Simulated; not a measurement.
## Geometry relaxation of CuSi$_{16}$ (charge +1) (part 4 of 4)

Continued. System: CuSi$_{16}$ (defect cell, 17 atoms in the cell, total charge +1). Method: DFT PBE, scalar-relativistic, plane waves, PAW, PAW set soft_1, no spin polarisation; cutoff 420 eV, 2×2×2 k-mesh, Gaussian smearing of 0.02 eV. It belongs to a series of runs on one base structure; here: end point B relaxed.

Geometry of the input (Å; fractional positions):
```
0.0000  5.4300  5.4300
5.4300  0.0000  5.4300
5.4300  5.4300  0.0000
Si 0.0000  0.0000  0.0000
Si 0.1250  0.1250  0.1250
Si -0.0000  0.0000  0.5000
Si 0.1250  0.1250  0.6250
Si -0.0000  0.5000  0.0000
Si 0.1250  0.6250  0.1250
Si -0.0000  0.5000  0.5000
Si 0.1250  0.6250  0.6250
Si 0.5000  -0.0000  0.0000
Si 0.6250  0.1250  0.1250
Si 0.5000  0.0000  0.5000
Si 0.6250  0.1250  0.6250
Si 0.5000  0.5000  0.0000
Si 0.6250  0.6250  0.1250
Si 0.5000  0.5000  0.5000
Si 0.6250  0.6250  0.6250
Cu 0.3080  0.8096  0.3221
```

Trajectory as extended XYZ, continued:
```
17
Lattice="0.0000 5.4300 5.4300 5.4300 0.0000 5.4300 5.4300 5.4300 0.0000" Properties=species:S:1:pos:R:3:forces:R:3 step=18 energy=-16802.51672
Si    0.0464   -0.0312    0.0418   -0.0002  -0.0033  -0.0012
Si    1.4003    1.2955    1.3945    0.0006  -0.0010  -0.0013
Si    2.8041    2.6654   -0.0887   -0.0165  -0.0002   0.0027
Si    4.0792    4.0166    1.3157   -0.0006   0.0042   0.0032
Si    2.8356    0.1702    2.8350   -0.0021  -0.0072  -0.0065
Si    4.2043    1.4716    4.2039    0.0014   0.0011  -0.0007
Si    5.4695    2.7675    2.7100    0.0059   0.0041  -0.0057
Si    6.8722    4.1183    3.9858   -0.0008   0.0044  -0.0032
Si   -0.0814    2.6700    2.7977   -0.0011  -0.0074  -0.0065
Si    1.3229    4.0209    4.0729    0.0001   0.0009   0.0051
Si    2.5802    5.3129    2.5717   -0.0029  -0.0067  -0.0018
Si    3.9488    6.6167    3.9388   -0.0002   0.0055   0.0051
Si    2.7114    2.7701    5.4676    0.0000   0.0020   0.0034
Si    3.9886    4.1210    6.8694    0.0014   0.0023  -0.0046
Si    5.3827    5.4933    5.3808   -0.0034  -0.0161  -0.0086
Si    6.7384    6.8173    6.7354    0.0001  -0.0003   0.0007
Cu    6.1421    3.4253    6.1365    0.0183   0.0178   0.0200
17
Lattice="0.0000 5.4300 5.4300 5.4300 0.0000 5.4300 5.4300 5.4300 0.0000" Properties=species:S:1:pos:R:3:forces:R:3 step=19 energy=-16802.51966
Si    0.0429   -0.0329    0.0384   -0.0018  -0.0025   0.0004
Si    1.3967    1.2930    1.3913    0.0020   0.0165  -0.0014
Si    2.8030    2.6642   -0.0893   -0.0138  -0.0160  -0.0027
Si    4.0786    4.0165    1.3167   -0.0008   0.0024  -0.0017
Si    2.8330    0.1686    2.8312   -0.0106  -0.0090  -0.0164
Si    4.2019    1.4689    4.1995   -0.0021   0.0036  -0.0011
Si    5.4706    2.7664    2.7087    0.0032  -0.0036  -0.0129
Si    6.8720    4.1177    3.9847   -0.0036   0.0083   0.0168
Si   -0.0827    2.6676    2.7970   -0.0071  -0.0218  -0.0104
Si    1.3226    4.0191    4.0730   -0.0009   0.0021   0.0062
Si    2.5759    5.3099    2.5695    0.0007  -0.0006  -0.0033
Si    3.9442    6.6150    3.9354    0.0001   0.0050   0.0074
Si    2.7107    2.7673    5.4671   -0.0058  -0.0040   0.0054
Si    3.9877    4.1190    6.8683    0.0160   0.0073  -0.0072
Si    5.3778    5.4904    5.3758   -0.0117  -0.0143  -0.0162
Si    6.7351    6.8136    6.7319    0.0010  -0.0053   0.0004
Cu    6.1752    3.4571    6.1696    0.0353   0.0318   0.0367
17
Lattice="0.0000 5.4300 5.4300 5.4300 0.0000 5.4300 5.4300 5.4300 0.0000" Properties=species:S:1:pos:R:3:forces:R:3 step=20 energy=-16802.52996
Si    0.0353   -0.0348    0.0313   -0.0055   0.0298  -0.0022
Si    1.3896    1.2891    1.3855    0.0016   0.0771  -0.0010
Si    2.7988    2.6602   -0.0908   -0.0016  -0.0493  -0.0095
Si    4.0772    4.0164    1.3171    0.0217  -0.0185  -0.0365
Si    2.8272    0.1642    2.8221   -0.0097  -0.0052  -0.0168
Si    4.1958    1.4646    4.1890   -0.0185   0.0153  -0.0118
Si    5.4733    2.7641    2.7036   -0.0207  -0.0425  -0.0005
Si    6.8706    4.1168    3.9833   -0.0274   0.0089   0.0724
Si   -0.0863    2.6599    2.7949   -0.0107  -0.0469  -0.0161
Si    1.3205    4.0152    4.0739   -0.0331  -0.0160   0.0273
Si    2.5679    5.3026    2.5659    0.0055   0.0205  -0.0072
Si    3.9340    6.6115    3.9292    0.0008   0.0116   0.0094
Si    2.7083    2.7618    5.4672    0.0071  -0.0381  -0.0124
Si    3.9881    4.1155    6.8651    0.0643   0.0090  -0.0274
Si    5.3673    5.4832    5.3631   -0.0098  -0.0055  -0.0097
Si    6.7290    6.8037    6.7247   -0.0050   0.0150  -0.0057
Cu    6.2488    3.5274    6.2436    0.0412   0.0351   0.0478
17
Lattice="0.0000 5.4300 5.4300 5.4300 0.0000 5.4300 5.4300 5.4300 0.0000" Properties=species:S:1:pos:R:3:forces:R:3 step=21 energy=-16802.54009
Si    0.0307   -0.0237    0.0258   -0.0156   0.0145   0.0013
Si    1.3870    1.3030    1.3775    0.0301  -0.0094  -0.0086
Si    2.8081    2.6425   -0.1019   -0.1067   0.0068   0.0328
Si    4.0853    4.0042    1.3031    0.0377   0.0158  -0.0186
Si    2.8037    0.1511    2.8157   -0.0014  -0.0393   0.0047
Si    4.1691    1.4534    4.1818   -0.0018  -0.0029  -0.0273
Si    5.4612    2.7517    2.7123    0.0003   0.0039   0.0125
Si    6.8591    4.1043    3.9991   -0.0022   0.0300  -0.0183
Si   -0.0862    2.6622    2.7941   -0.0105  -0.0265  -0.0270
Si    1.3186    4.0216    4.0724   -0.0118   0.0048   0.0473
Si    2.5738    5.2961    2.5523   -0.0376  -0.0349  -0.0029
Si    3.9413    6.6004    3.9138    0.0175   0.0211   0.0083
Si    2.7034    2.7629    5.4671    0.0176  -0.0113  -0.0013
Si    3.9953    4.1159    6.8615   -0.0002   0.0312  -0.0344
Si    5.3627    5.4896    5.3690   -0.0088  -0.0804  -0.0054
Si    6.7269    6.8064    6.7284    0.0168   0.0333   0.0004
Cu    6.3052    3.5798    6.2966    0.0767   0.0433   0.0366
17
Lattice="0.0000 5.4300 5.4300 5.4300 0.0000 5.4300 5.4300 5.4300 0.0000" Properties=species:S:1:pos:R:3:forces:R:3 step=22 energy=-16802.55466
Si    0.0160   -0.0002    0.0173   -0.0208  -0.0305   0.0314
Si    1.3882    1.3129    1.3671    0.0275   0.0549  -0.0320
Si    2.8081    2.6174   -0.1150   -0.1321   0.0228   0.0492
Si    4.0957    3.9912    1.2804    0.0270   0.0094  -0.0176
Si    2.7727    0.1197    2.8056   -0.0338  -0.0903  -0.0208
Si    4.1290    1.4325    4.1568    0.0485   0.0305  -0.0151
Si    5.4421    2.7375    2.7227    0.0121   0.0429  -0.0116
Si    6.8389    4.0885    4.0172    0.0004   0.0080   0.0220
Si   -0.0862    2.6634    2.7858   -0.0383  -0.0284  -0.0251
Si    1.3070    4.0287    4.0814   -0.0042  -0.0212   0.0154
Si    2.5710    5.2793    2.5383   -0.0336  -0.0114   0.0575
Si    3.9491    6.5856    3.8906    0.0565   0.0641   0.0108
Si    2.7009    2.7575    5.4595    0.0032   0.0169   0.0372
Si    4.0042    4.1154    6.8457    0.0453   0.0121  -0.0446
Si    5.3553    5.4921    5.3762   -0.0343  -0.1025  -0.0093
Si    6.7257    6.8126    6.7325    0.0174   0.0398  -0.0235
Cu    6.4273    3.6873    6.4066    0.0592  -0.0170  -0.0240
17
Lattice="0.0000 5.4300 5.4300 5.4300 0.0000 5.4300 5.4300 5.4300 0.0000" Properties=species:S:1:pos:R:3:forces:R:3 step=23 energy=-16802.56063
Si    0.0053    0.0086    0.0203   -0.0142  -0.0231  -0.0017
Si    1.3915    1.3176    1.3635    0.0346  -0.0261  -0.0251
Si    2.8046    2.6133   -0.1115   -0.0684   0.0167   0.0479
Si    4.0876    4.0009    1.2809   -0.0017   0.0084   0.0099
Si    2.7628    0.0908    2.7938   -0.0117  -0.0250   0.0166
Si    4.1225    1.4214    4.1317    0.0152   0.0073  -0.0053
Si    5.4362    2.7420    2.7177   -0.0006   0.0204  -0.0049
Si    6.8283    4.0821    4.0301    0.0256   0.0017  -0.0659
Si   -0.0872    2.6577    2.7747   -0.0027   0.0144  -0.0060
Si    1.2926    4.0206    4.0922    0.0210   0.0099  -0.0001
Si    2.5592    5.2847    2.5585   -0.0117  -0.0101   0.0259
Si    3.9559    6.5929    3.8912    0.0041   0.0295  -0.0121
Si    2.7080    2.7487    5.4504   -0.0031   0.0045   0.0056
Si    4.0170    4.1093    6.8276   -0.0125   0.0177  -0.0203
Si    5.3555    5.4910    5.3757   -0.0079  -0.0655   0.0377
Si    6.7287    6.8193    6.7294    0.0115   0.0107   0.0103
Cu    6.4769    3.7203    6.4425    0.0224   0.0085  -0.0124
17
Lattice="0.0000 5.4300 5.4300 5.4300 0.0000 5.4300 5.4300 5.4300 0.0000" Properties=species:S:1:pos:R:3:forces:R:3 step=24 energy=-16802.56254
Si   -0.0047    0.0019    0.0187    0.0075   0.0065  -0.0039
Si    1.3918    1.3095    1.3548   -0.0011   0.0178   0.0038
Si    2.7972    2.6117   -0.1075   -0.0001  -0.0244  -0.0177
Si    4.0741    4.0061    1.2856   -0.0066   0.0027  -0.0021
Si    2.7588    0.0815    2.7904    0.0069  -0.0035  -0.0035
Si    4.1200    1.4171    4.1243   -0.0102  -0.0006   0.0053
Si    5.4273    2.7430    2.7123    0.0076  -0.0042   0.0091
Si    6.8256    4.0751    4.0229   -0.0056   0.0056   0.0172
Si   -0.0798    2.6624    2.7653    0.0025  -0.0155   0.0095
Si    1.2946    4.0197    4.0957   -0.0057   0.0043   0.0001
Si    2.5593    5.2965    2.5760    0.0046   0.0009   0.0083
Si    3.9676    6.6064    3.8939    0.0097   0.0110   0.0124
Si    2.7079    2.7418    5.4499    0.0079  -0.0022  -0.0048
Si    4.0183    4.1075    6.8200   -0.0053   0.0050  -0.0005
Si    5.3565    5.4836    5.3784   -0.0080   0.0032  -0.0173
Si    6.7275    6.8192    6.7324   -0.0054  -0.0033  -0.0001
Cu    6.5034    3.7384    6.4560    0.0015  -0.0034  -0.0160
17
Lattice="0.0000 5.4300 5.4300 5.4300 0.0000 5.4300 5.4300 5.4300 0.0000" Properties=species:S:1:pos:R:3:forces:R:3 step=25 energy=-16802.56254
Si   -0.0047    0.0019    0.0187    0.0075   0.0065  -0.0039
Si    1.3918    1.3095    1.3548   -0.0011   0.0178   0.0038
Si    2.7972    2.6117   -0.1075   -0.0001  -0.0244  -0.0177
Si    4.0741    4.0061    1.2856   -0.0066   0.0027  -0.0020
Si    2.7588    0.0815    2.7904    0.0069  -0.0035  -0.0035
Si    4.1200    1.4171    4.1243   -0.0102  -0.0006   0.0053
Si    5.4273    2.7430    2.7123    0.0076  -0.0042   0.0091
Si    6.8256    4.0751    4.0229   -0.0056   0.0056   0.0172
Si   -0.0798    2.6624    2.7653    0.0025  -0.0155   0.0095
Si    1.2946    4.0197    4.0957   -0.0057   0.0043   0.0001
Si    2.5593    5.2965    2.5760    0.0046   0.0009   0.0084
Si    3.9676    6.6064    3.8939    0.0097   0.0110   0.0124
Si    2.7079    2.7418    5.4499    0.0079  -0.0022  -0.0048
Si    4.0183    4.1075    6.8200   -0.0053   0.0050  -0.0005
Si    5.3565    5.4836    5.3784   -0.0080   0.0032  -0.0172
Si    6.7275    6.8192    6.7324   -0.0054  -0.0033  -0.0001
Cu    6.5034    3.7384    6.4560    0.0015  -0.0034  -0.0161
```

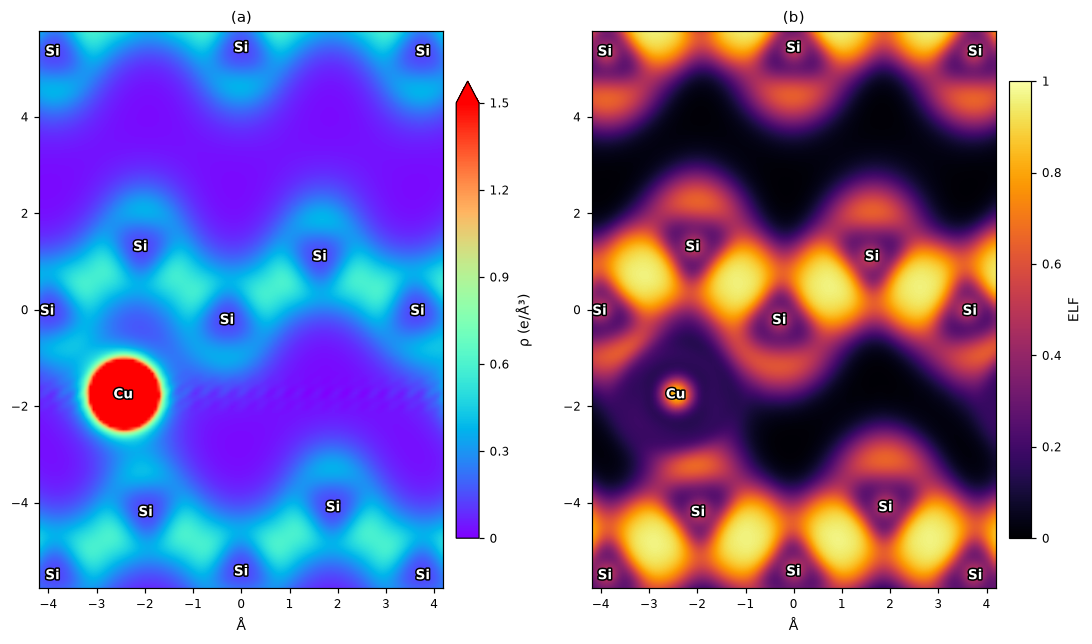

Figure 1. (a) valence charge density (pseudo); (b) ELF on the (11̄0) plane of the calculation cell. Si–Si (2.32 Å): the density is about 0.59 e/Å³ at the midpoint, a local maximum along the line; the ELF peaks at about 0.95 between the atoms (a covalent bond). Cu–Si (2.35 Å): ρ at the midpoint is about 0.41 e/Å³; the ELF is about 0.40 at the midpoint. Si–Si (2.35 Å): the density is about 0.58 e/Å³ at the midpoint, a local maximum along the line; the ELF peaks at about 0.95 between the atoms, which marks a covalent bond. Cu–Si (2.48 Å): the density is about 0.36 e/Å³ at the midpoint; the ELF is about 0.45 at the midpoint. Cu–Si (2.65 Å): the density is about 0.24 e/Å³ at the midpoint; the ELF is about 0.30 at the midpoint. The density dies away to nearly zero in the voids. The strong features right at Cu lie inside the PAW spheres (semicore, d or f shells) and say nothing about bonding. The plotted fields are those of the smooth pseudo-waves, so they aren't physical inside the PAW spheres.

Time and hardware: the PBE relaxation behind this (17 atoms in its input) took 3.2 min on one thread of Arm Neoverse V1, with a peak memory of 0.59 GiB. Launch command: `dft run input.yaml --threads 1 --pin off --max-ram 3072MiB --backend cpu --events-out ev --progress --plain --runs-dir out`. The host was shared with other jobs. The program was a development build.
